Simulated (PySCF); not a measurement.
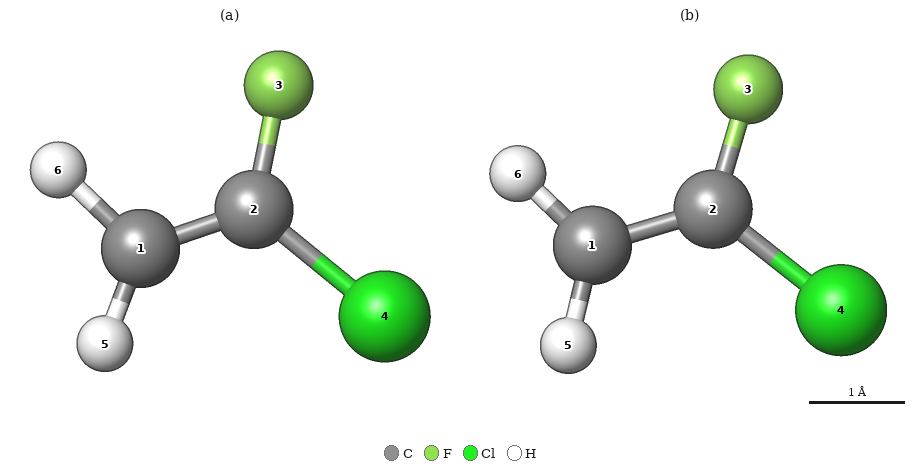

The structure of C₂H₂ClF before (left) and after (right) a relaxation, at one scale.

The picture is a ball-and-stick view, seen face on.

The start comes from MMFF94s. Its atoms were then displaced at random by about 0.03 Å.

Computed with PBE0-D3(BJ)/def2-SVP geometry optimisation, gas phase in PySCF 2.14.0, density-fitted response routines. 

**Describe what moved and what it gained.**

After 6 geometry steps the energy has fallen by 0.469 eV. The largest move after the best rigid fit is that of F3, 0.11 Å. Largest moves by element: F 0.11 Å, C 0.09 Å, Cl 0.08 Å, H 0.05 Å. Some distances before and after: C1–H6 1.200 → 1.090 Å, C1–C2 1.264 → 1.327 Å, C2–Cl4 1.779 → 1.718 Å, C2–F3 1.338 → 1.318 Å. Among the angles between lasting bonds that change: C2–C1–H5 129.6° → 120.3°, H5–C1–H6 113.2° → 120.4°, F3–C2–Cl4 118.0° → 112.0°. Cost: 9 s on 1 thread of Arm Neoverse V1, with other jobs on the host.
